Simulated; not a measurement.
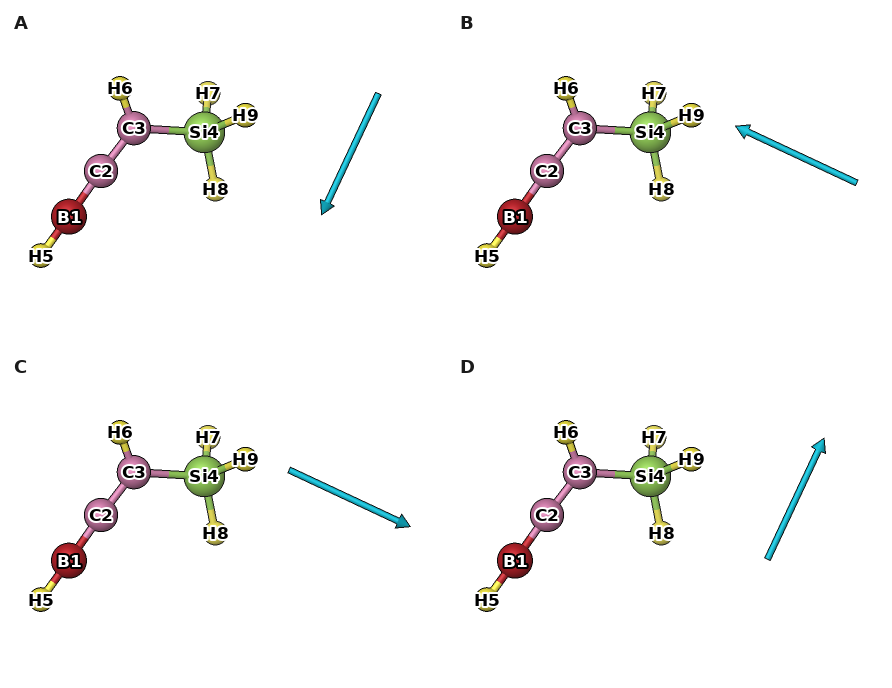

The same molecule four times, each with an arrow. The geometry was computed by an optimisation with PBE0-D4/def2-TZVP. No frequency run is at hand to confirm it as a minimum. Level of theory: RKS PBE0-D4/def2-TZVP.

Which arrow points along the dipole moment, from the negative to the positive end?

D. The dipole moment is 0.40 D; it points from the side of H5 to the side of H7, H9 (the outermost atoms at the two ends).

Run time: the PBE0-D4/def2-TZVP run behind this (9 atoms in its input) took 54 s of wall time on 2 threads of Intel Xeon at 2.5 GHz. The host was shared, and the program was a development build.
